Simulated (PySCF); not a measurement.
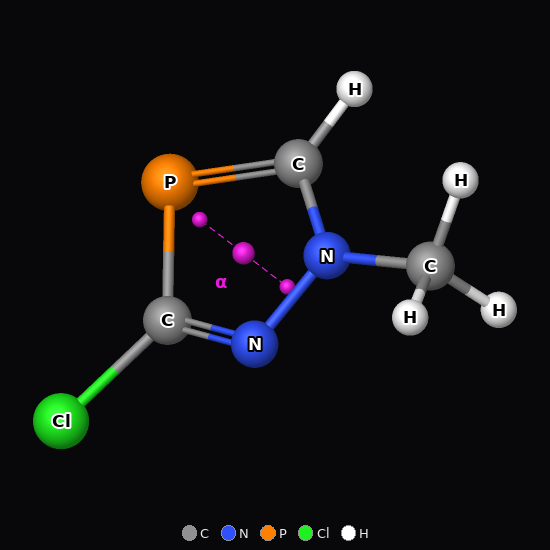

The small points mark where nucleus-independent chemical shifts (NICS) were computed: at the centre of each lettered ring and 1 Å above and below it. Computed geometry: GFN2-xTB optimisation. No frequency run is at hand to confirm it as a minimum. Level of theory: GIAO PBE0/pcSseg-1 NMR shielding, non-relativistic, gas phase (PySCF 2.14.0).

Give NICS(0), NICS(1) and the out-of-plane component NICS(1)zz for each ring (means of the two sides).

```csv
ring,members,NICS(0),NICS(1),NICS(1)zz
α,C2N2P,−12.6,−11.7,−27.0
```

Values in ppm.

### What do the values say about the ring currents?

Ring α: diatropic, as in an aromatic ring. NICS is one index among several.

The geometry is semi-empirical. Around P such bond lengths and angles can be off by a tenth of an ångström or more and by several degrees, and values that hang on the shape move with them.

Time and hardware: the PBE0/pcSseg-1 NMR shielding run behind this (11 atoms in its input) took 16 s of wall time on one thread of Arm Neoverse V1, with a peak memory of 0.71 GiB. The host was shared with other jobs.
